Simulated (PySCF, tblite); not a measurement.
# C₅H₃BF₂: geometry, infrared bands and NMR shifts

Aim: predict the infrared bands and NMR shifts of C₅H₃BF₂ (`C#CC(C#C)B(F)F`).

Computed with tblite 0.8.0 and PySCF 2.14.0, with density-fitted response routines of our own, on a single molecule in the gas phase. Atoms count from 0, in the outputs and in this text.

## Step 1: The molecule as given

11 atoms, charge 0, multiplicity 1; geometry from: force field or distance geometry start.

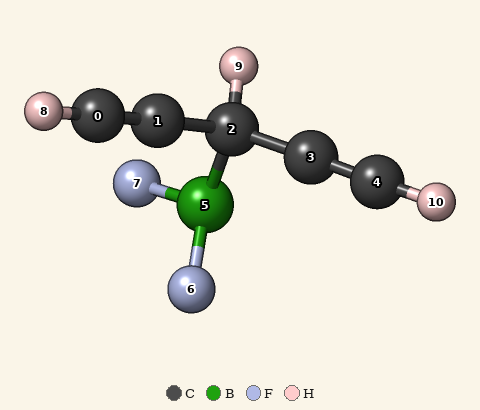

As it starts; carbon dark grey, boron green, fluorine light blue, hydrogen pink, atoms numbered.

## Step 2: Relaxing the molecule with GFN2-xTB

What the job is given:

```
{"job": {"kind": "relax", "xc": "GFN2-xTB", "basis": "xTB"}, "charge": 0, "multiplicity": 1}
C     -1.002900     2.037400    -0.695400
C     -0.588800     0.917300    -0.609600
C     -0.073700    -0.474500    -0.469000
C      1.329200    -0.451400    -0.052000
C      2.481800    -0.468700     0.314300
B     -0.929800    -1.166200     0.696100
F     -0.778300    -0.476800     1.981500
F     -2.311000    -1.486500     0.386700
H     -1.390300     3.032500    -0.767000
H     -0.238100    -0.972100    -1.424200
H      3.507100    -0.488400     0.612700
```

The run is started by

```console
$ OMP_NUM_THREADS=1 python probes_run.py task.json out
```

This one command runs all jobs of the session in turn.

The log of the run:

```text
step      E/eV     max force
  0    -621.37087    4.896
  1    -621.93562    3.004
  2    -620.98034   10.029
  3    -622.31678    1.388
  4    -622.37678    1.257
  5    -622.39612    2.718
  6    -622.43904    0.594
  7    -622.44444    0.260
  8    -622.44887    0.275
  9    -622.45421    0.327
 10    -622.45765    0.239
 11    -622.46039    0.141
 12    -622.46176    0.134
 13    -622.46292    0.113
 14    -622.46425    0.127
 15    -622.46572    0.124
 16    -622.46717    0.102
 17    -622.46866    0.117
 18    -622.47025    0.151
 19    -622.47178    0.131
 20    -622.47309    0.098
 21    -622.47438    0.118
 22    -622.47625    0.162
 23    -622.47893    0.228
 24    -622.48151    0.181
 25    -622.48297    0.082
 26    -622.48363    0.071
 27    -622.48424    0.100
 28    -622.48509    0.132
 29    -622.48583    0.095
 30    -622.48621    0.044
 31    -622.48640    0.039
 32    -622.48660    0.056
 33    -622.48681    0.057
 34    -622.48698    0.030
 35    -622.48707    0.025
 36    -622.48713    0.027
 37    -622.48722    0.039
 38    -622.48732    0.035
 39    -622.48742    0.028
 40    -622.48752    0.032
 41    -622.48763    0.041
 42    -622.48778    0.052
 43    -622.48794    0.043
 44    -622.48806    0.028
 45    -622.48814    0.025
 46    -622.48822    0.031
 47    -622.48834    0.043
 48    -622.48849    0.040
 49    -622.48860    0.045
 50    -622.48864    0.013
 51    -622.48865    0.012
 52    -622.48866    0.009
```

Along the way: (not every step is listed) (the energy doesn't fall at every step)

| step | energy from step 0 (eV) | largest force (eV/Å) |
| --- | --- | --- |
| 0 | 0.0000 | 4.8965 |
| 1 | -0.5648 | 3.0037 |
| 2 | 0.3905 | 10.0289 |
| 3 | -0.9459 | 1.3875 |
| 4 | -1.0059 | 1.2566 |
| 5 | -1.0253 | 2.7180 |
| 6 | -1.0682 | 0.5935 |
| 7 | -1.0736 | 0.2600 |
| 8 | -1.0780 | 0.2755 |
| 11 | -1.0895 | 0.1407 |
| 14 | -1.0934 | 0.1273 |
| 17 | -1.0978 | 0.1170 |
| 20 | -1.1022 | 0.0985 |
| 23 | -1.1081 | 0.2278 |
| 26 | -1.1128 | 0.0709 |
| 29 | -1.1150 | 0.0949 |
| 32 | -1.1157 | 0.0560 |
| 35 | -1.1162 | 0.0245 |
| 38 | -1.1164 | 0.0348 |
| 41 | -1.1168 | 0.0414 |
| 44 | -1.1172 | 0.0282 |
| 47 | -1.1175 | 0.0426 |
| 48 | -1.1176 | 0.0396 |
| 49 | -1.1177 | 0.0454 |
| 50 | -1.1178 | 0.0135 |
| 51 | -1.1178 | 0.0122 |
| 52 | -1.1178 | 0.0094 |

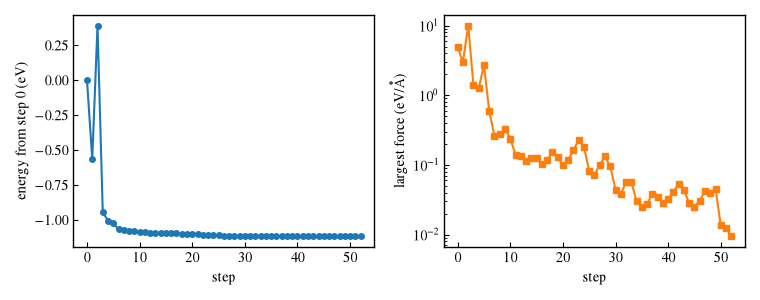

Energy and force, step by step.

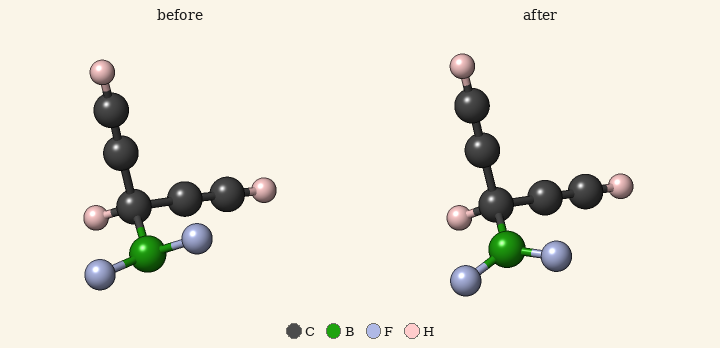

Before and after, at one scale.

Close pairs (by a distance rule), those that changed most:

| bond | before (Å) | after (Å) | change (Å) |
| --- | --- | --- | --- |
| B5–F6 | 1.466 | 1.312 | -0.155 |
| B5–F7 | 1.451 | 1.316 | -0.135 |
| C1–C2 | 1.491 | 1.463 | -0.028 |
| C0–H8 | 1.070 | 1.049 | -0.021 |
| C4–H10 | 1.068 | 1.049 | -0.019 |
| C3–C4 | 1.210 | 1.196 | -0.014 |
| C2–H9 | 1.090 | 1.098 | +0.008 |
| C2–C3 | 1.464 | 1.457 | -0.007 |

The next job starts from the end point, and lists it.

## Step 3: Vibrational analysis with GFN2-xTB

What the job is given:

```
{"job": {"kind": "ir", "xc": "GFN2-xTB", "basis": "xTB"}, "charge": 0, "multiplicity": 1}
C     -0.916903     2.104322    -0.767485
C     -0.563992     0.972131    -0.609826
C     -0.128391    -0.406799    -0.389633
C      1.284431    -0.415248    -0.034135
C      2.440711    -0.411456     0.270599
B     -1.070028    -1.018216     0.748598
F     -0.837012    -0.894049     2.033516
F     -2.183987    -1.655499     0.456898
H     -1.216038     3.096525    -0.929693
H     -0.260903    -0.954956    -1.331379
H      3.457537    -0.414084     0.526577
```

The log of the run:

```text
mode    cm-1     km/mol
  1      20.7      0.04
  2      84.7      0.44
  3     104.1      0.31
  4     123.4      0.21
  5     272.2      1.41
  6     281.0      0.36
  7     305.4      1.20
  8     365.0     14.55
  9     475.6      2.37
 10     507.0     14.83
 11     555.0     80.56
 12     634.7     57.65
 13     648.1      2.02
 14     651.0     15.15
 15     672.4     32.51
 16     766.1     13.07
 17     961.7      3.95
 18    1035.4     19.82
 19    1124.8     16.82
 20    1202.0     65.16
 21    1255.6    394.40
 22    1303.3    404.52
 23    2281.9     18.07
 24    2296.0     11.68
 25    2905.7     15.26
 26    3397.2     12.21
 27    3402.0      9.11
```

Which atoms move in the most intense modes:

| cm⁻¹ | km/mol | atoms |
| --- | --- | --- |
| 555 | 80.6 | B5 64 % |
| 635 | 57.6 | H8 38 %, H10 26 % |
| 672 | 32.5 | H10 41 %, H8 38 % |
| 1035 | 19.8 | C2 43 %, H9 29 %, C4 11 % |
| 1202 | 65.2 | H9 57 %, C2 26 % |
| 1256 | 394.4 | B5 59 %, C2 16 %, F7 11 % |
| 1303 | 404.5 | B5 71 %, F6 16 % |
| 2282 | 18.1 | C1 49 %, C0 27 % |

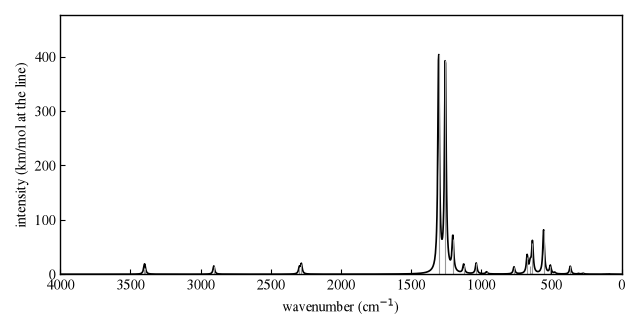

The infrared spectrum from these modes, unscaled. Lines are broadened to a width of 14 cm⁻¹ (Lorentzian).

## Step 4: Nuclear shieldings: PBE0/pcSseg-1

Settings changed since step 3:

```diff
@@ -1,2 +1,2 @@
-{"job": {"kind": "ir", "xc": "GFN2-xTB", "basis": "xTB"}, "charge": 0, "multiplicity": 1}
+{"job": {"kind": "nmr", "xc": "PBE0", "basis": "pcSseg-1"}, "charge": 0, "multiplicity": 1}
 C     -0.916903     2.104322    -0.767485
```

Level: GIAO PBE0/pcSseg-1 NMR shielding, non-relativistic, gas phase.

The log of the run:

```text
coarse grid: 10552 points
cycle   1  E = -416.1913049489  dE =  1.206e+00  |g| = 7.268e-01  |ddm| = 3.439e+00
cycle   2  E = -416.1126205063  dE =  7.868e-02  |g| = 1.020e+00  |ddm| = 1.459e+00
cycle   3  E = -416.2808046157  dE = -1.682e-01  |g| = 1.979e-01  |ddm| = 8.279e-01
cycle   4  E = -416.2890665042  dE = -8.262e-03  |g| = 8.721e-02  |ddm| = 1.918e-01
cycle   5  E = -416.2907910311  dE = -1.725e-03  |g| = 1.638e-02  |ddm| = 5.956e-02
cycle   6  E = -416.2908468817  dE = -5.585e-05  |g| = 2.949e-03  |ddm| = 1.894e-02
cycle   7  E = -416.2908489339  dE = -2.052e-06  |g| = 8.548e-04  |ddm| = 4.443e-03
final grid: 106576 points
cycle   8  E = -416.3489388872  dE = -6.111e-05  |g| = 4.703e-03  |ddm| = 4.425e-02
cycle   9  E = -416.3489381133  dE =  7.739e-07  |g| = 5.059e-03  |ddm| = 9.262e-03
cycle  10  E = -416.3489431131  dE = -5.000e-06  |g| = 1.979e-03  |ddm| = 4.668e-03
cycle  11  E = -416.3489440324  dE = -9.193e-07  |g| = 3.484e-04  |ddm| = 1.422e-03
cycle  12  E = -416.3489440512  dE = -1.873e-08  |g| = 1.979e-04  |ddm| = 3.466e-04
cycle  13  E = -416.3489440592  dE = -8.030e-09  |g| = 4.693e-05  |ddm| = 1.528e-04
cycle  14  E = -416.3489440597  dE = -4.713e-10  |g| = 1.458e-05  |ddm| = 3.973e-05
converged SCF energy = -416.3489440597

GIAO shielding tensors (ppm)
atom      isotropic    diamagn.    paramagn.     s11        s22        s33       span
  0 C      107.782     256.601    -148.820     33.675     37.824    251.846    218.171
  1 C      107.440     263.506    -156.066      9.039     17.546    295.736    286.697
  2 C      176.300     243.716     -67.416    168.289    175.538    185.074     16.785
  3 C      106.359     263.002    -156.643     10.405     12.494    296.178    285.773
  4 C      109.152     256.175    -147.024     35.018     38.871    253.566    218.548
  5 B       77.169     190.490    -113.321     65.345     81.536     84.627     19.282
  6 F      246.041     467.145    -221.105     75.659    288.634    373.829    298.169
  7 F      241.659     464.280    -222.621     76.189    289.042    359.747    283.558
  8 H       30.025      33.592      -3.567     24.854     24.927     40.293     15.439
  9 H       28.363      25.686       2.677     24.162     26.870     34.057      9.896
 10 H       30.094      33.570      -3.476     24.856     25.024     40.403     15.547
```

Wall time 31 s (1 thread of Arm Neoverse N1, shared host); peak memory 0.7 GiB.

Shifts follow as δ = σ(reference) − σ, with reference shieldings (ppm) from runs at the same level and on the same kind of geometry: 1H TMS 31.72, 13C TMS 186.9, 19F CFCl3 170.9, 11B BF3·OEt2 100.1. The references are single molecules in the gas phase, so shifts against H2O, NH3, PH3, H3PO4 or CFCl3 are not on the usual liquid scales and can be off by tens of ppm. Atoms listed in one row are averaged.

| atoms | environment | σ (ppm) | δ (ppm) | δ scaled to CDCl3 |
| --- | --- | --- | --- | --- |
| C1, C3 | alkyne carbon | 106.9 | 80.0 | 76.2 |
| C0, C4 | terminal alkyne carbon | 108.5 | 78.5 | 74.7 |
| C2 | propargylic sp3 CH bonded to B | 176.3 | 10.6 | 8.5 |
| H9 | hydrogen on a propargylic sp3 CH bonded to B | 28.36 | 3.35 | 3.27 |
| H8, H10 | hydrogen on a terminal alkyne carbon | 30.06 | 1.66 | 1.67 |
| B5 | boron bonded to C, 2 F | 77.2 | 22.9 | – |
| F6, F7 | fluorine bonded to B | 243.9 | -72.9 | – |

The scaled column applies a straight-line fit of computed shieldings to shifts measured in CDCl3, and one for carbons that bear F (root-mean-square error 0.16 ppm for H, 1.9 ppm for C).

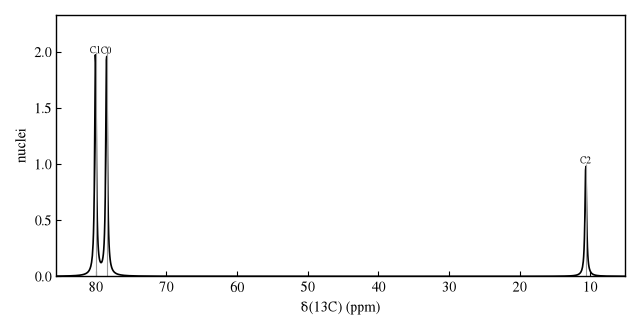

13C lines at the computed shifts, without couplings. Lines are broadened to a width of 0.28 ppm (Lorentzian).

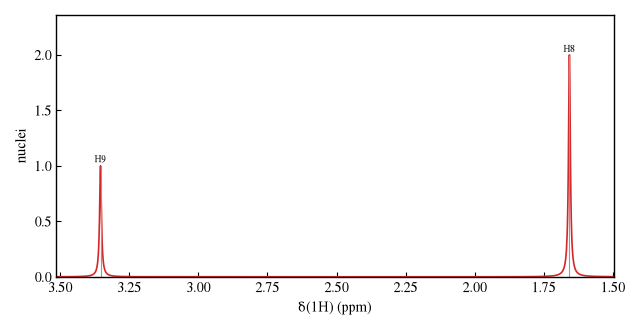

1H lines at the computed shifts, without couplings. Lines are broadened to a width of 0.01 ppm (Lorentzian).

Charges from the same density, by scheme (e):

| atoms | Mulliken | IAO | Hirshfeld | ESP fit |
| --- | --- | --- | --- | --- |
| C0, C4 | -0.35 | -0.22 | -0.10 | -0.51 |
| C1, C3 | 0.25 | -0.02 | -0.04 | 0.19 |
| C2 | -0.38 | -0.32 | -0.06 | -0.47 |
| B5 | 0.83 | 0.78 | 0.34 | 0.78 |
| F6, F7 | -0.27 | -0.30 | -0.13 | -0.28 |

Hirshfeld charges:

| atom | value (e) |
| --- | --- |
| C0 | -0.10 |
| C1 | -0.04 |
| C2 | -0.06 |
| C3 | -0.04 |
| C4 | -0.11 |
| B5 | 0.34 |
| F6 | -0.13 |
| F7 | -0.13 |
| H8 | 0.10 |
| H9 | 0.07 |
| H10 | 0.10 |

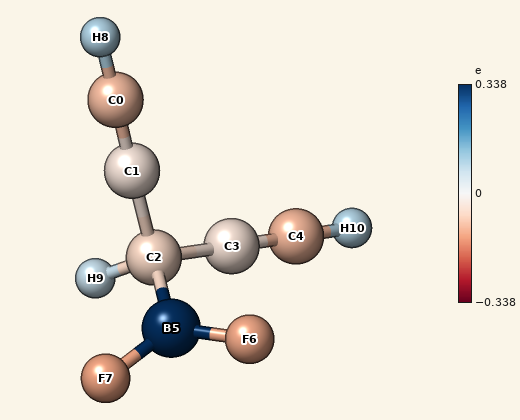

Hirshfeld charges, as colours on the atoms.

Mayer bond orders: C0–C1 2.55, C1–C2 1.03, C2–C3 1.00, C3–C4 2.55, C2–B5 0.86, B5–F6 1.16, B5–F7 1.13.

## Step 5: Results

```
                                                                 quantity                  value
                                strongest single infrared mode (GFN2-xTB)  1303 cm⁻¹, 405 km/mol
                                             zero-point energy (GFN2-xTB)          39.5 kcal/mol
  13C shifts against TMS (PBE0/pcSseg-1, means over atoms taken as alike)   80.0, 78.5, 10.6 ppm
   1H shifts against TMS (PBE0/pcSseg-1, means over atoms taken as alike)         3.35, 1.66 ppm
                              11B shifts against BF3·OEt2 (PBE0/pcSseg-1)               22.9 ppm
19F shifts against CFCl3 (PBE0/pcSseg-1, means over atoms taken as alike)              -72.9 ppm
```

In words: The optimisation took 52 steps and gained 1.118 eV; among the close pairs (by a distance rule), B5–F6 changed most, from 1.466 to 1.312 Å. All 27 modes are real, so the xTB geometry is a minimum. The strongest single mode, at 1303 cm⁻¹, moves mainly B5. Unscaled tight-binding wavenumbers are off by several per cent, some by more. Its intensities can rank the bands wrongly.
